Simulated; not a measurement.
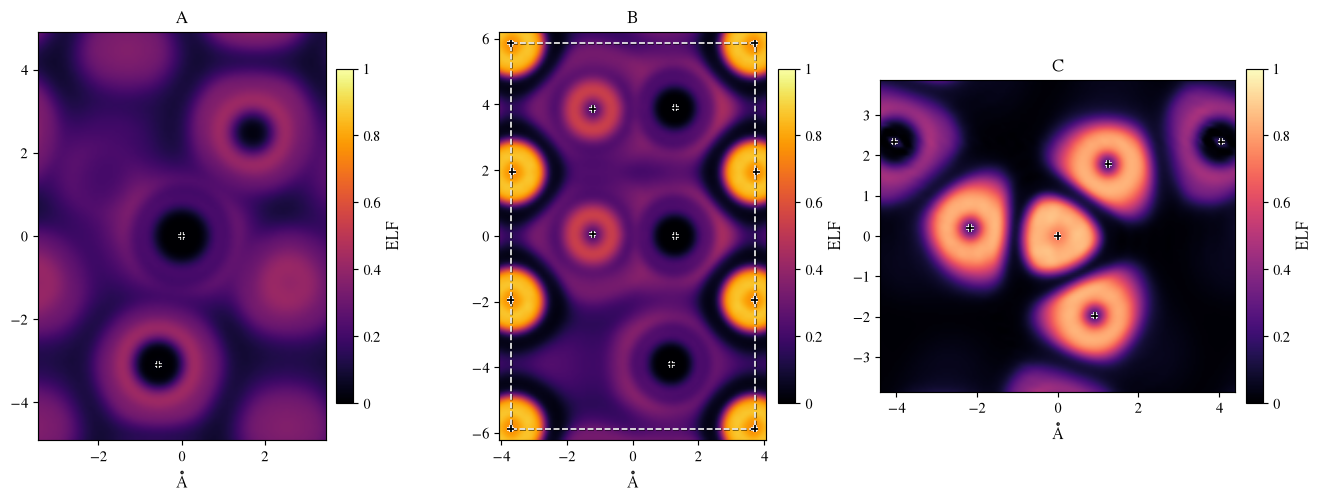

The ELF of 3 systems, each on a plane through atoms (crosses mark nuclei in the plane).

Method: DFT PBE, scalar-relativistic, plane waves, PAW.

System 1: Ca₃Zn₃Pd₂, the (100) plane of the conventional cell. Space group R32; a cell that goes back to a database of computed crystals (as listed there, or changed since), not necessarily the ambient phase; a generated structure, not necessarily the stable one; changed on purpose from its base cell (volume × 0.97, shape and atoms relaxed).

System 2: Tl₂Zn, the (101̄) plane of the conventional cell. Space group P-1; a generated structure, not necessarily the stable one; changed on purpose from its base cell (the structure that the rattled cell fell into).

System 3: CaTl₄O₃, the (001) plane of the conventional cell. Space group P-6; a generated structure, not necessarily the stable one.

### Which map belongs to which system?

Panel A is system 2, Tl₂Zn: the plane holds Zn and Tl. Panel B is system 1, Ca₃Zn₃Pd₂: the plane holds Ca, Zn and Pd. Zn–Pd (2.52 Å): the ELF is about 0.25 at the midpoint (no localised pair shows between them). Panel C is system 3, CaTl₄O₃: the plane holds Ca, Tl and O. Ca–O (2.18 Å): the ELF peaks at about 0.85 in the valence shell of O, 0.6 Å from its nucleus, and drops to about 0.10 between the two atoms (no shared electron pair shows on this line).

Wall times: PBE single point (8 atoms), 4.5 min on one thread of Arm Neoverse V2; PBE fixed-volume relaxation (8 atoms), 5.6 min on one thread of Arm Neoverse N1; PBE cell relaxation (6 atoms), 13 min on one thread of Intel Xeon 6975P-C (Granite Rapids). The times give a sense of scale, and aren't a controlled comparison. The hosts were shared, and the program was a development build.
